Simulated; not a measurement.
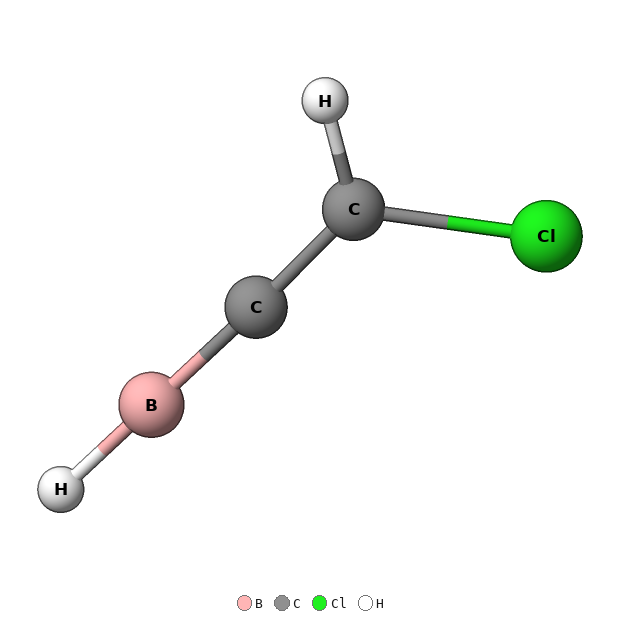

Ball-and-stick drawing of a structure. Every bond is drawn as one stick, whatever its order.

Identify the structure.

The molecule is C₂H₂BCl. This geometry has Cs symmetry. All atoms lie on one plane. Coordination: 1 B linear; 1 C linear; 1 C trigonal planar.

The parts below concern this one geometry. Atoms keep their numbers from picture to picture. The geometry was computed by an optimisation with PBE0-D4/def2-TZVP. No frequency run is at hand to confirm it as a minimum.

**Electronic properties**

No frequency run is at hand to confirm it as a minimum. Properties computed with RKS PBE0-D4/def2-TZVPP.

What does the calculation give?

- HOMO energy (Kohn–Sham orbital): −6.86 eV
- LUMO energy (Kohn–Sham orbital): −2.85 eV
- HOMO–LUMO gap: 4.02 eV

**Charges**

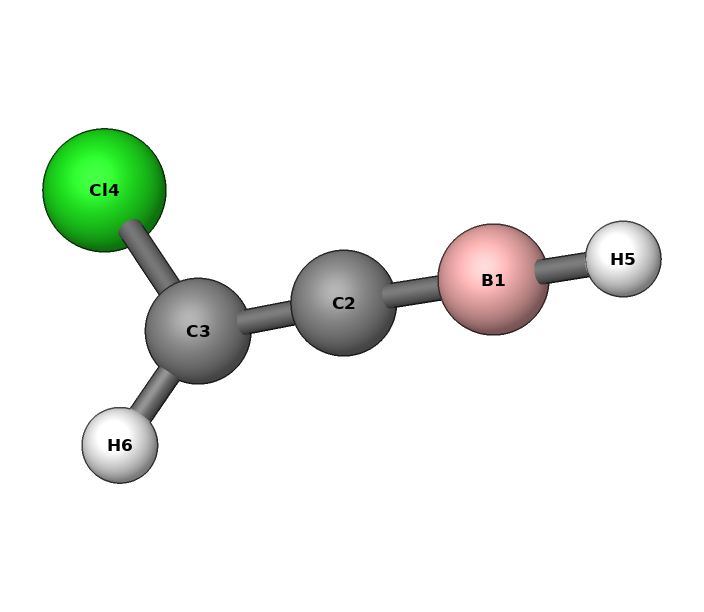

The questions are on Mulliken charges. No frequency run is at hand to confirm it as a minimum. Level of theory: RKS PBE0-D4/def2-TZVP.

**Which atom carries the highest charge (most positive or least negative)?**

H6 (0.17 e).

**And the lowest?**

B1 (−0.21 e).

List the Mulliken charges.

```json
{"atom": "B1", "value (e)": "−0.21"}
{"atom": "C2", "value (e)": "0.02"}
{"atom": "C3", "value (e)": "−0.03"}
{"atom": "Cl4", "value (e)": "−0.04"}
{"atom": "H5", "value (e)": "0.09"}
{"atom": "H6", "value (e)": "0.17"}
```

**Dipole moment**

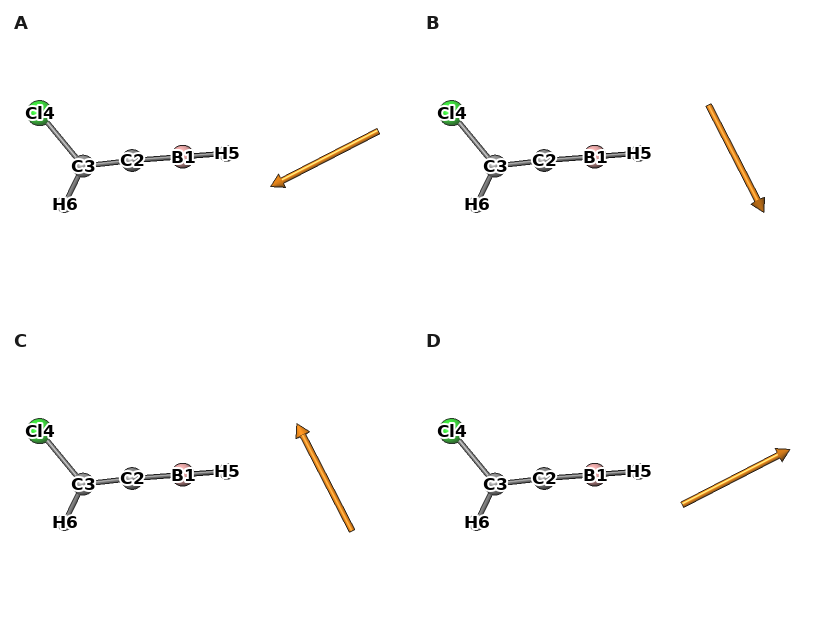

The same molecule four times, each with an arrow. No frequency run is at hand to confirm it as a minimum. Method: RKS PBE0-D4/def2-TZVP.

**Which arrow points along the dipole moment, from the negative to the positive end?**

B. The dipole moment is 0.94 D; it points from the side of Cl4 to the side of H5 (the outermost atoms at the two ends).

Mulliken values depend strongly on the basis set and can even reverse the polarity of a bond.

Wall-clock times with 6 atoms in the input: PBE0-D4/def2-TZVPP, 2.3 s; PBE0-D4/def2-TZVP, 20 s. They ran on 2 threads of Arm Neoverse V2. Launch command: `dft run in.yaml --threads 2 --pin off --events-out ev --progress --plain --max-ram 4352MiB`. Each time covers all that its run computed. The hosts were shared, so the times are rough. The program was a development build.
